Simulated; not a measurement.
**Run report: WHF6, geometry relaxation**

System: WHF6, multiplicity 2.
Method: UHF/def2-SVP.

The input holds or restrains some coordinates. It belongs to a series of runs on one base structure; here: pulled along the bonds that form and break, towards end A.

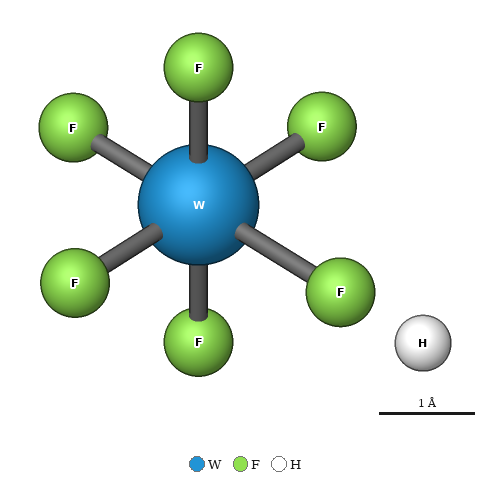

The starting structure (ball-and-stick view, seen at an oblique angle). Sticks mark near contacts. Bond lengths as drawn: F–W 1.85 to 2.10 Å.

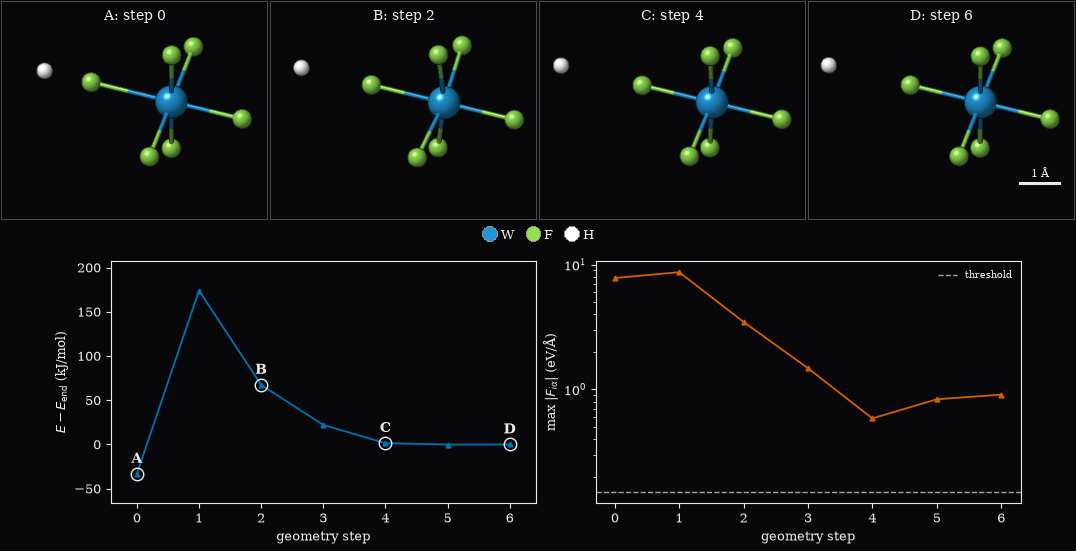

Frames of the restrained relaxation (ball-and-stick view, seen at a tilt) above the curves, on which the letters mark them (the first geometry is step 0 here and step 1 in the log).

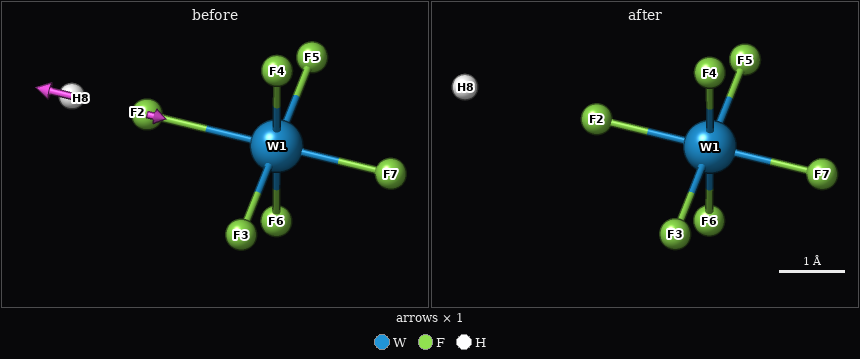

Before (left) and after (right) the restrained relaxation, at one scale (ball-and-stick view, seen at a tilt). The pink arrows give the displacements, at true length. H8 moves most after the best rigid fit: 0.60 Å. By element the largest moves are H 0.60 Å, F 0.32 Å, W 0.05 Å. Distances before and after: W1–F2 2.100 → 1.837 Å, W1–F3 1.850 → 1.821 Å. After 6 geometry steps the energy has risen by 33.2 kJ/mol. The largest force component goes from 7.8 to 0.91 eV/Å. (Atoms are counted from 1 in the order of the input.)

The input that produced these results follows, with the program's output.

### Input
```yaml
crystal:
  periodic: [false, false, false]
  atoms:
    - { symbol: W, position_ang: [0.0, 0.0, 0.0] }
    - { symbol: F, position_ang: [0.0, 0.0, 2.1] }
    - { symbol: F, position_ang: [1.85, 0.0, 0.0] }
    - { symbol: F, position_ang: [0.0, 1.85, 0.0] }
    - { symbol: F, position_ang: [-1.85, 0.0, 0.0] }
    - { symbol: F, position_ang: [0.0, -1.85, 0.0] }
    - { symbol: F, position_ang: [0.0, 0.0, -1.85] }
    - { symbol: H, position_ang: [0.0, 0.0, 3.32] }
magnetization:
  spin_polarized: true
  initial_magnetization: 1
basis:
  gaussian: { orbitals: def2-SVP }
hamiltonian:
  xc: hf
relax:
  f_tol: 0.15
  max_steps: 25
  restrain:
    - { distance: [1, 7], at: 2.12, k: 30.0 }
    - { distance: [0, 1], at: 1.85, k: 30.0 }
```

Command:
```bash
dft run input.yaml --threads 4 --pin off --max-ram 5120MiB --backend cpu --events-out ev --progress --plain --runs-dir out
```

### Output
```
The last accepted step is kept in [file] (removed where the run ends without a failure and the disk answers)
Engine: dft, aarch64-unknown-linux-gnu
Functional definition: HF
  exchange = exact_x
  correlation = 0
1237 factors; integrals over basis functions are off by at most 4.6e-4 eV
mean field evaluation 1: about -18032.5741 eV, gradient 5.6e1 eV
mean field evaluation 2: about -18032.5815 eV, gradient 5.6e1 eV
mean field evaluation 4: about -18046.7337 eV, gradient 1.2e1 eV
mean field evaluation 8: about -18047.5278 eV, gradient 2.1e-1 eV
mean field evaluation 16: about -18047.5270 eV, gradient 2.7e-5 eV
mean field evaluation 32: about -18044.6021 eV, gradient 6.5e-2 eV
mean field evaluation 64: about -18047.5273 eV, gradient 1.5e-1 eV
mean field evaluation 96: about -18047.5270 eV, gradient 2.4e-6 eV
mean field evaluation 128: about -18039.5130 eV, gradient 3.3e0 eV
mean field evaluation 160: about -18037.9298 eV, gradient 2.3e1 eV
mean field evaluation 192: about -18041.9488 eV, gradient 6.6e0 eV
mean field evaluation 224: about -18047.5269 eV, gradient 4.2e-2 eV
mean field -18047.52698262 eV, -663.2343835582 hartree, gradient 5.9e-6 eV, S^2 0.754419; 9 other end points of the search recorded, 0 dependent functions left out
the calculation of the forces begins
reference -18047.52698262 eV, -663.2343835582 hartree; 35, 34 occupied and 86, 87 virtual orbitals, 1237 factors
relax step   1: F+E_penalty+E_count = -18047.52698262 eV  Δ(F+E_penalty+E_count) = +0.000e0 eV  max|allowed force component| = 7.815e0 eV/Å  E_restraint = 13.08750000 eV  max|allowed force component, restraints' pulls added| = 2.668e1 eV/Å  Δτ_max = 0.0000 Å  (540 SCF iters, accepted)
  distance F 1 - H 7 = 1.2200 Å
  distance W 0 - F 1 = 2.1000 Å
these checks for a lower state are left out or cut short: starts, cluster_reference, orbital_swaps, neighbouring_geometries, increment
1237 factors; integrals over basis functions are off by at most 6.4e-4 eV
mean field evaluation 256: about -18045.3787 eV, gradient 2.4e-5 eV
mean field -18045.37874350 eV, -663.1554372266 hartree, gradient 4.0e-6 eV, S^2 0.754225; 0 other end points of the search recorded, 0 dependent functions left out
the calculation of the forces begins
reference -18045.37874350 eV, -663.1554372266 hartree; 35, 34 occupied and 86, 87 virtual orbitals, 1237 factors
relax step   2: F+E_penalty+E_count = -18045.37874350 eV  Δ(F+E_penalty+E_count) = +2.148e0 eV  max|allowed force component| = 8.702e0 eV/Å  E_restraint = 5.25390809 eV  max|allowed force component, restraints' pulls added| = 1.201e1 eV/Å  Δτ_max = 0.1934 Å  (58 SCF iters, accepted)
  distance F 1 - H 7 = 1.5382 Å
  distance W 0 - F 1 = 1.9584 Å
these checks for a lower state are left out or cut short: starts, cluster_reference, orbital_swaps, neighbouring_geometries, increment
1237 factors; integrals over basis functions are off by at most 7.2e-4 eV
mean field -18046.48432781 eV, -663.1960667006 hartree, gradient 2.7e-5 eV, S^2 0.750373; 1 other end points of the search recorded, 0 dependent functions left out
the calculation of the forces begins
reference -18046.48432781 eV, -663.1960667006 hartree; 35, 34 occupied and 86, 87 virtual orbitals, 1237 factors
relax step   3: F+E_penalty+E_count = -18046.48432781 eV  Δ(F+E_penalty+E_count) = -1.106e0 eV  max|allowed force component| = 3.473e0 eV/Å  E_restraint = 1.27522819 eV  max|allowed force component, restraints' pulls added| = 1.367e1 eV/Å  Δτ_max = 0.1948 Å  (103 SCF iters, accepted)
  distance F 1 - H 7 = 1.8334 Å
  distance W 0 - F 1 = 1.9037 Å
these checks for a lower state are left out or cut short: starts, cluster_reference, orbital_swaps, neighbouring_geometries, increment
1237 factors; integrals over basis functions are off by at most 7.2e-4 eV
mean field evaluation 288: about -18046.9533 eV, gradient 2.4e-5 eV
mean field -18046.95325165 eV, -663.2132993338 hartree, gradient 2.4e-5 eV, S^2 0.750168; 0 other end points of the search recorded, 0 dependent functions left out
the calculation of the forces begins
reference -18046.95325165 eV, -663.2132993338 hartree; 35, 34 occupied and 86, 87 virtual orbitals, 1237 factors
relax step   4: F+E_penalty+E_count = -18046.95325165 eV  Δ(F+E_penalty+E_count) = -4.689e-1 eV  max|allowed force component| = 1.480e0 eV/Å  E_restraint = 0.20709287 eV  max|allowed force component, restraints' pulls added| = 4.119e0 eV/Å  Δτ_max = 0.0972 Å  (34 SCF iters, accepted)
  distance F 1 - H 7 = 2.0056 Å
  distance W 0 - F 1 = 1.8231 Å
these checks for a lower state are left out or cut short: starts, cluster_reference, orbital_swaps, neighbouring_geometries, increment
1237 factors; integrals over basis functions are off by at most 7.1e-4 eV
mean field -18047.16672970 eV, -663.2211445077 hartree, gradient 2.7e-5 eV, S^2 0.750102; 0 other end points of the search recorded, 0 dependent functions left out
the calculation of the forces begins
reference -18047.16672970 eV, -663.2211445077 hartree; 35, 34 occupied and 86, 87 virtual orbitals, 1237 factors
relax step   5: F+E_penalty+E_count = -18047.16672970 eV  Δ(F+E_penalty+E_count) = -2.135e-1 eV  max|allowed force component| = 5.856e-1 eV/Å  E_restraint = 0.00730768 eV  max|allowed force component, restraints' pulls added| = 3.530e-1 eV/Å  Δτ_max = 0.1467 Å  (33 SCF iters, accepted)
  distance F 1 - H 7 = 2.1244 Å
  distance W 0 - F 1 = 1.8284 Å
these checks for a lower state are left out or cut short: starts, cluster_reference, orbital_swaps, neighbouring_geometries, increment
1237 factors; integrals over basis functions are off by at most 7.2e-4 eV
mean field -18047.18307689 eV, -663.2217452555 hartree, gradient 2.3e-5 eV, S^2 0.750097; 0 other end points of the search recorded, 0 dependent functions left out
the calculation of the forces begins
reference -18047.18307689 eV, -663.2217452555 hartree; 35, 34 occupied and 86, 87 virtual orbitals, 1237 factors
relax step   6: F+E_penalty+E_count = -18047.18307689 eV  Δ(F+E_penalty+E_count) = -1.635e-2 eV  max|allowed force component| = 8.340e-1 eV/Å  E_restraint = 0.00718114 eV  max|allowed force component, restraints' pulls added| = 2.462e-1 eV/Å  Δτ_max = 0.0329 Å  (35 SCF iters, accepted)
  distance F 1 - H 7 = 2.1349 Å
  distance W 0 - F 1 = 1.8340 Å
these checks for a lower state are left out or cut short: starts, cluster_reference, orbital_swaps, neighbouring_geometries, increment
1237 factors; integrals over basis functions are off by at most 7.2e-4 eV
mean field -18047.18267038 eV, -663.2217303165 hartree, gradient 2.3e-5 eV, S^2 0.750098; 0 other end points of the search recorded, 0 dependent functions left out
the calculation of the forces begins
reference -18047.18267038 eV, -663.2217303165 hartree; 35, 34 occupied and 86, 87 virtual orbitals, 1237 factors
relax step   7: F+E_penalty+E_count = -18047.18267038 eV  Δ(F+E_penalty+E_count) = +4.065e-4 eV  max|allowed force component| = 9.079e-1 eV/Å  E_restraint = 0.00632982 eV  max|allowed force component, restraints' pulls added| = 1.124e-1 eV/Å  Δτ_max = 0.0042 Å  (29 SCF iters, accepted)
  distance F 1 - H 7 = 2.1356 Å
  distance W 0 - F 1 = 1.8366 Å
1237 factors; integrals over basis functions are off by at most 7.2e-4 eV
mean field evaluation 320: about -18047.1827 eV, gradient 1.2e-5 eV
mean field -18047.18267038 eV, -663.2217303165 hartree, gradient 2.3e-5 eV, S^2 0.750098; 1 other end points of the search recorded, 0 dependent functions left out
the calculation of the forces begins
reference -18047.18267038 eV, -663.2217303165 hartree; 35, 34 occupied and 86, 87 virtual orbitals, 1237 factors
Total energy: -18047.18267038 eV, -663.2217303165 hartree
Atom 0 at    -0.000000    -0.000000    -0.054549 Å, force     0.000000     0.000000     0.513069 eV/Å
Atom 1 at     0.000000    -0.000000     1.782094 Å, force     0.000000    -0.000000    -0.907937 eV/Å
Atom 2 at     1.820947    -0.000000    -0.055867 Å, force     0.001073     0.000000     0.005510 eV/Å
Atom 3 at     0.000000     1.820963    -0.045279 Å, force    -0.000000    -0.000815    -0.010949 eV/Å
Atom 4 at    -1.820947    -0.000000    -0.055867 Å, force    -0.001073    -0.000000     0.005510 eV/Å
Atom 5 at     0.000000    -1.820963    -0.045279 Å, force    -0.000000     0.000815    -0.010949 eV/Å
Atom 6 at    -0.000000     0.000000    -1.872953 Å, force    -0.000000     0.000000    -0.062479 eV/Å
Atom 7 at    -0.000000     0.000000     3.917700 Å, force     0.000000    -0.000000     0.468224 eV/Å
Dipole moment:    -0.000000     0.000000    -0.069417 e Å
```

### Trajectory as extended XYZ (Å, eV, eV/Å), 7 frames, from step=1 to step=7
```
8
Properties=species:S:1:pos:R:3:forces:R:3 step=1 energy=-18047.52698
W     0.0000    0.0000    0.0000    0.0000   0.0000  -3.5134
F     0.0000    0.0000    2.1000    0.0000   0.0000   7.8154
F     1.8500    0.0000    0.0000    1.3975   0.0000   0.4632
F     0.0000    1.8500    0.0000    0.0000  -0.3173   0.6998
F    -1.8500    0.0000    0.0000   -1.3975   0.0000   0.4632
F     0.0000   -1.8500    0.0000    0.0000   0.3173   0.6998
F     0.0000    0.0000   -1.8500    0.0000   0.0000   0.3503
H     0.0000    0.0000    3.3200    0.0000   0.0000  -6.9782
8
Properties=species:S:1:pos:R:3:forces:R:3 step=2 energy=-18045.37874
W     0.0000    0.0000   -0.0518    0.0000   0.0000  -2.8299
F     0.0000    0.0000    1.9066    0.0000   0.0000   8.7017
F     1.8825    0.0000    0.0264    0.3069   0.0000   0.0778
F     0.0000    1.8423    0.0508    0.0000  -0.0290   0.3097
F    -1.8825    0.0000    0.0264   -0.3069   0.0000   0.0778
F     0.0000   -1.8423    0.0508    0.0000   0.0290   0.3097
F     0.0000    0.0000   -1.8842    0.0000   0.0000  -0.7453
H     0.0000    0.0000    3.4448    0.0000   0.0000  -5.9014
8
Properties=species:S:1:pos:R:3:forces:R:3 step=3 energy=-18046.48433
W     0.0000    0.0000   -0.0975    0.0000   0.0000   3.4731
F     0.0000    0.0000    1.8063    0.0000   0.0000  -3.4607
F     1.8883    0.0000    0.0205   -2.6868   0.0000  -0.5660
F     0.0000    1.8417    0.0571    0.0000  -1.4483  -0.5776
F    -1.8883    0.0000    0.0205    2.6868   0.0000  -0.5660
F     0.0000   -1.8417    0.0571    0.0000   1.4483  -0.5776
F     0.0000    0.0000   -1.9337    0.0000   0.0000   1.1924
H     0.0000    0.0000    3.6397    0.0000   0.0000   1.0824
8
Properties=species:S:1:pos:R:3:forces:R:3 step=4 energy=-18046.95325
W     0.0000    0.0000   -0.0918    0.0000   0.0000   1.4795
F     0.0000    0.0000    1.7312    0.0000   0.0000  -0.5114
F     1.8526    0.0000    0.0095   -1.3084   0.0000  -0.4853
F     0.0000    1.8245    0.0456    0.0000  -0.4364  -0.5164
F    -1.8526    0.0000    0.0095    1.3084   0.0000  -0.4853
F     0.0000   -1.8245    0.0456    0.0000   0.4364  -0.5164
F     0.0000    0.0000   -1.9165    0.0000   0.0000   0.3471
H     0.0000    0.0000    3.7369    0.0000   0.0000   0.6881
8
Properties=species:S:1:pos:R:3:forces:R:3 step=5 energy=-18047.16673
W     0.0000    0.0000   -0.0692    0.0000   0.0000   0.5622
F     0.0000    0.0000    1.7592    0.0000   0.0000  -0.5856
F     1.8232    0.0000   -0.0435   -0.0972   0.0000  -0.1281
F     0.0000    1.8219   -0.0120    0.0000  -0.0761  -0.1791
F    -1.8232    0.0000   -0.0435    0.0972   0.0000  -0.1281
F     0.0000   -1.8219   -0.0120    0.0000   0.0761  -0.1791
F     0.0000    0.0000   -1.8925    0.0000   0.0000   0.1531
H     0.0000    0.0000    3.8836    0.0000   0.0000   0.4845
8
Properties=species:S:1:pos:R:3:forces:R:3 step=6 energy=-18047.18308
W     0.0000    0.0000   -0.0524    0.0000   0.0000   0.2349
F     0.0000    0.0000    1.7815    0.0000   0.0000  -0.8340
F     1.8208    0.0000   -0.0585    0.0021   0.0000   0.0129
F     0.0000    1.8206   -0.0411    0.0000   0.0091  -0.0140
F    -1.8208    0.0000   -0.0585   -0.0021   0.0000   0.0129
F     0.0000   -1.8206   -0.0411    0.0000  -0.0091  -0.0140
F     0.0000    0.0000   -1.8763    0.0000   0.0000   0.1311
H     0.0000    0.0000    3.9164    0.0000   0.0000   0.4702
8
Properties=species:S:1:pos:R:3:forces:R:3 step=7 energy=-18047.18267
W     0.0000    0.0000   -0.0545    0.0000   0.0000   0.5131
F     0.0000    0.0000    1.7821    0.0000   0.0000  -0.9079
F     1.8209    0.0000   -0.0559    0.0011   0.0000   0.0055
F     0.0000    1.8210   -0.0453    0.0000  -0.0008  -0.0109
F    -1.8209    0.0000   -0.0559   -0.0011   0.0000   0.0055
F     0.0000   -1.8210   -0.0453    0.0000   0.0008  -0.0109
F     0.0000    0.0000   -1.8730    0.0000   0.0000  -0.0625
H     0.0000    0.0000    3.9177    0.0000   0.0000   0.4682
```

### Key numbers

```csv
quantity,value
outcome,converged under the restraints of the input
total energy,−18047.1827 eV
mean-field energy,−18047.1827 eV
⟨S²⟩,0.750
"largest force (length of the vector) at the end, held atoms and coordinates included",0.908 eV/Å
hardware,"4 threads of Arm Neoverse V1, 24 GiB of memory available, shared host"
wall time,33 s (CPU time 2 min)
peak memory,0.47 GiB
```
